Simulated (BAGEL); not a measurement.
# CH5FOSi (SMILES CO[SiH2]F) at RI-MP2/def2-SVP (density fitting with qzvpp-jkfit)

What is the energy change on altering one bond length of CH5FOSi at RI-MP2/def2-SVP (density fitting with qzvpp-jkfit)? 

Program for the calculation: BAGEL 1.2.2.

5 further runs of the same task are left out: 5 that didn't finish.

## 1. Starting point

The species is CH5FOSi (9 atoms), meant as a singlet with charge 0. As SMILES, `CO[SiH2]F`. Geometry: relaxed at PBE0-D4/def2-TZVP. This is one conformer, not always the lowest.

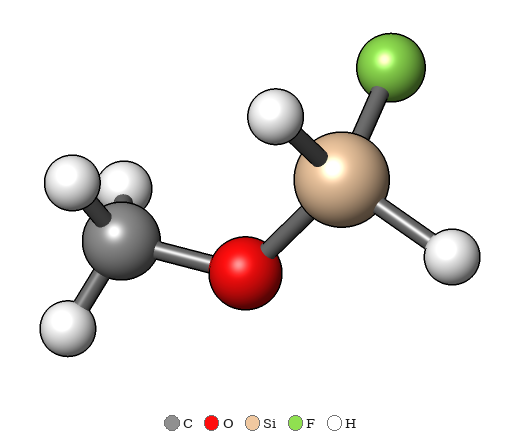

Viewed from a chosen angle; carbon grey, oxygen red, silicon light orange, fluorine green, hydrogen white.

## 2. A single-point energy at RI-MP2/def2-SVP (density fitting with qzvpp-jkfit)

job.json reads:

```json
{ "bagel": [

{
  "title": "molecule",
  "basis": "svp",
  "df_basis": "qzvpp-jkfit",
  "angstrom": true,
  "geometry": [
    { "atom": "C", "xyz": [      -0.280200,       1.150700,      -0.688400 ] },
    { "atom": "O", "xyz": [      -0.743600,      -0.064200,      -0.138000 ] },
    { "atom": "Si", "xyz": [       0.168900,      -1.127700,       0.679900 ] },
    { "atom": "F", "xyz": [       1.202000,      -1.865200,      -0.290100 ] },
    { "atom": "H", "xyz": [       0.189600,       0.979000,      -1.660800 ] },
    { "atom": "H", "xyz": [      -1.135900,       1.813600,      -0.823000 ] },
    { "atom": "H", "xyz": [       0.443400,       1.643500,      -0.029000 ] },
    { "atom": "H", "xyz": [      -0.748200,      -2.141700,       1.231900 ] },
    { "atom": "H", "xyz": [       0.992400,      -0.434200,       1.700300 ] }
  ]
},

{
  "title": "hf",
  "charge": 0
},

{
  "title": "mp2",
  "charge": 0,
  "ncore": 8
}

]}
```

Started as:

```console
$ BAGEL_NUM_THREADS=1 BAGEL job.json > job.out
```

Output:

```text
* using 1 threads per process

  ===============================================================
  ===============================================================

  *** Geometry ***

  { "atom" : "C", "xyz" : [     -0.529501,      2.174508,     -1.300887 ] },
  { "atom" : "O", "xyz" : [     -1.405200,     -0.121320,     -0.260782 ] },
  { "atom" : "Si", "xyz" : [      0.319175,     -2.131044,      1.284825 ] },
  { "atom" : "F", "xyz" : [      2.271451,     -3.524717,     -0.548210 ] },
  { "atom" : "H", "xyz" : [      0.358292,      1.850042,     -3.138457 ] },
  { "atom" : "H", "xyz" : [     -2.146540,      3.427207,     -1.555245 ] },
  { "atom" : "H", "xyz" : [      0.837905,      3.105765,     -0.054802 ] },
  { "atom" : "H", "xyz" : [     -1.413893,     -4.047226,      2.327954 ] },
  { "atom" : "H", "xyz" : [      1.875364,     -0.820519,      3.213101 ] },

  Number of auxiliary basis functions:      447

  Since a DF basis is specified, we compute 2- and 3-index integrals:
    o Being stored without compression. Storage requirement is 0.026 GB

  Number of basis functions:       85
  Number of electrons      :       42

    * METHOD: MOLECULE                             0.20

  *** RHF ***

  === Nuclear Repulsion ===
   182.2719745510

      * DIIS with orbital gradients will be used.

  === RHF iteration (svp) ===
      0       -503.63253290          0.01885402           0.07
      1       -503.77333554          0.01194211           0.06
      2       -503.84265306          0.00123643           0.06
      3       -503.84374545          0.00031205           0.06
      4       -503.84379065          0.00006783           0.06
      5       -503.84379348          0.00001989           0.06
      6       -503.84379373          0.00000659           0.06
      7       -503.84379377          0.00000140           0.06
      8       -503.84379377          0.00000044           0.06
      9       -503.84379377          0.00000020           0.06
     10       -503.84379377          0.00000005           0.06
     11       -503.84379377          0.00000002           0.07
     12       -503.84379377          0.00000001           0.06
    * SCF iteration converged.

    * Permanent dipole moment:
           (    0.011759,    -0.712112,    -0.196091) a.u.

    * METHOD: HF                                   1.01

  *** RHF ***

  === Nuclear Repulsion ===
   182.2719745510

      * DIIS with orbital gradients will be used.

  === RHF iteration (svp) ===
      0       -503.84379377          0.00000000           0.06
    * SCF iteration converged.

    * Permanent dipole moment:
           (    0.011760,    -0.712112,    -0.196091) a.u.

  === DF-MP2 calculation ===

    * freezing 8 orbitals
    * 3-index integral transformation done
    * assembly done

      MP2 correlation energy:   -0.6083991916      0.05

      MP2 total energy:       -504.4521929661

    * METHOD: MP2                                  0.19

  ===============================================================
```

It took 1.6 s on 1 thread of Arm Neoverse V1, shared host; peak memory 0.11 GiB.

## 3. The distorted shape

job.json reads:

```json
{ "bagel" : [

{
  "title" : "molecule",
  "basis" : "svp",
  "df_basis" : "qzvpp-jkfit",
  "angstrom" : true,
  "geometry" : [
    { "atom" : "C", "xyz" : [   -0.553946,    1.469745,   -0.933766 ] },
    { "atom" : "O", "xyz" : [   -1.017346,    0.254845,   -0.383366 ] },
    { "atom" : "Si", "xyz" : [    0.168900,   -1.127700,    0.679900 ] },
    { "atom" : "F", "xyz" : [    1.202000,   -1.865200,   -0.290100 ] },
    { "atom" : "H", "xyz" : [   -0.084146,    1.298045,   -1.906166 ] },
    { "atom" : "H", "xyz" : [   -1.409646,    2.132645,   -1.068366 ] },
    { "atom" : "H", "xyz" : [    0.169654,    1.962545,   -0.274366 ] },
    { "atom" : "H", "xyz" : [   -0.748200,   -2.141700,    1.231900 ] },
    { "atom" : "H", "xyz" : [    0.992400,   -0.434200,    1.700300 ] }
  ]
},
{ "title" : "hf" },
{ "title" : "mp2", "ncore" : 8 }

]}
```

Started as:

```console
$ BAGEL_NUM_THREADS=1 BAGEL job.json > job.out
```

Output:

```text
* using 1 threads per process

  ===============================================================
  ===============================================================

  *** Geometry ***

  { "atom" : "C", "xyz" : [     -1.046806,      2.777416,     -1.764562 ] },
  { "atom" : "O", "xyz" : [     -1.922505,      0.481587,     -0.724457 ] },
  { "atom" : "Si", "xyz" : [      0.319175,     -2.131044,      1.284825 ] },
  { "atom" : "F", "xyz" : [      2.271451,     -3.524717,     -0.548210 ] },
  { "atom" : "H", "xyz" : [     -0.159013,      2.452950,     -3.602132 ] },
  { "atom" : "H", "xyz" : [     -2.663845,      4.030115,     -2.018919 ] },
  { "atom" : "H", "xyz" : [      0.320600,      3.708673,     -0.518477 ] },
  { "atom" : "H", "xyz" : [     -1.413893,     -4.047226,      2.327954 ] },
  { "atom" : "H", "xyz" : [      1.875364,     -0.820519,      3.213101 ] },

  Number of auxiliary basis functions:      447

  Since a DF basis is specified, we compute 2- and 3-index integrals:
    o Being stored without compression. Storage requirement is 0.026 GB

  Number of basis functions:       85
  Number of electrons      :       42

    * METHOD: MOLECULE                             0.20

  *** RHF ***

  === Nuclear Repulsion ===
   166.6258571022

      * DIIS with orbital gradients will be used.

  === RHF iteration (svp) ===
      0       -503.49659485          0.02112726           0.07
      1       -503.64113779          0.01572028           0.07
      2       -503.76545184          0.00169296           0.07
      3       -503.76731433          0.00079992           0.07
      4       -503.76769529          0.00015442           0.07
      5       -503.76772635          0.00005930           0.07
      6       -503.76773183          0.00002651           0.06
      7       -503.76773323          0.00000562           0.06
      8       -503.76773329          0.00000179           0.06
      9       -503.76773330          0.00000059           0.06
     10       -503.76773330          0.00000032           0.06
     11       -503.76773330          0.00000008           0.06
     12       -503.76773330          0.00000002           0.06
     13       -503.76773330          0.00000001           0.06
     14       -503.76773330          0.00000000           0.06
    * SCF iteration converged.

    * Permanent dipole moment:
           (   -0.382346,    -0.015451,    -0.737031) a.u.

    * METHOD: HF                                   1.15

  *** RHF ***

  === Nuclear Repulsion ===
   166.6258571022

      * DIIS with orbital gradients will be used.

  === RHF iteration (svp) ===
      0       -503.76773330          0.00000000           0.06
    * SCF iteration converged.

    * Permanent dipole moment:
           (   -0.382346,    -0.015451,    -0.737031) a.u.

  === DF-MP2 calculation ===

    * freezing 8 orbitals
    * 3-index integral transformation done
    * assembly done

      MP2 correlation energy:   -0.6190314630      0.05

      MP2 total energy:       -504.3867647646

    * METHOD: MP2                                  0.19

  ===============================================================
```

Wall time 1.7 s (1 thread of Arm Neoverse V1, shared host); peak memory 0.11 GiB.

## 4. Summary of results

At RI-MP2/def2-SVP (density fitting with qzvpp-jkfit), 8 core orbitals frozen:

| quantity | value |
| --- | --- |
| first shape: total energy | -504.45219 Eh |
| first shape: correlation energy (8 core orbitals frozen) | -608.4 mEh |
| distorted shape: total energy | -504.38676 Eh |
| distorted shape: correlation energy (8 core orbitals frozen) | -619.0 mEh |
| energy change with the O2–Si3 bond stretched from 1.623 to 2.109 Å | 1.780 eV |

**Reading.** With the O2–Si3 bond stretched from 1.623 to 2.109 Å the energy rises by 1.78 eV (172 kJ/mol). The first shape isn't relaxed at this level, so the change isn't measured from a minimum.
